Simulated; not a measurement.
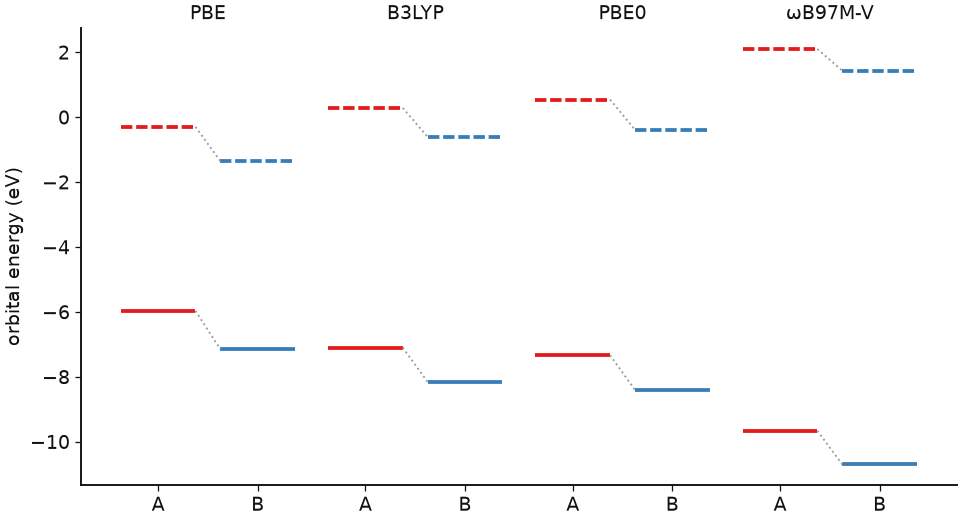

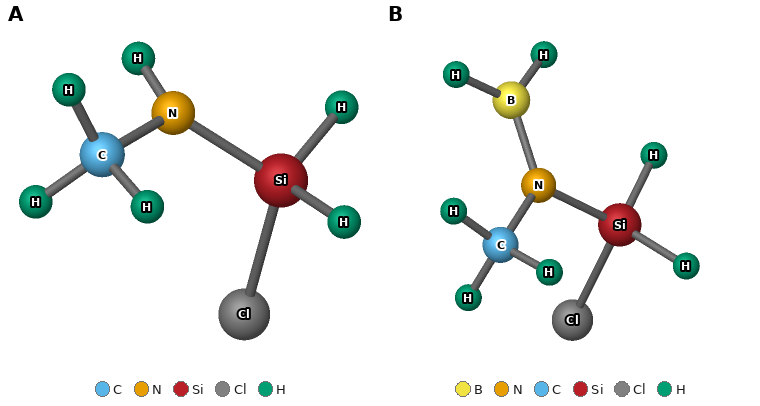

One change: A, CH₆ClNSi (SMILES CN[SiH2]Cl), becomes B, CH₇BClNSi (SMILES BN(C)[SiH2]Cl). H on N is replaced by BH₂. HOMO (solid) and LUMO (dashed) computed in def2-TZVPP at PBE0-D4/def2-TZVP geometries, both minima by their frequencies, gas phase. Empty levels above zero depend strongly on the basis.

### What does the change do to HOMO and LUMO?

PBE: the HOMO falls by 1.19 eV, the LUMO falls by 1.05 eV, and the separation goes from 5.67 to 5.80 eV. B3LYP: the HOMO falls by 1.06 eV, the LUMO falls by 0.89 eV, and the separation goes from 7.39 to 7.55 eV. PBE0: the HOMO falls by 1.06 eV, the LUMO falls by 0.93 eV, and the separation goes from 7.88 to 8.01 eV. ωB97M-V: the HOMO falls by 1.04 eV, the LUMO falls by 0.67 eV, and the separation goes from 11.77 to 12.13 eV.

### Do the functionals agree on the effect?

They agree on the direction for both levels; the HOMO shift lies between −1.19 and −1.04 eV and the LUMO shift between −1.05 and −0.67 eV, while the separations themselves differ by up to 6.3 eV between functionals.

Known limits of this run: one conformer of each flexible molecule.
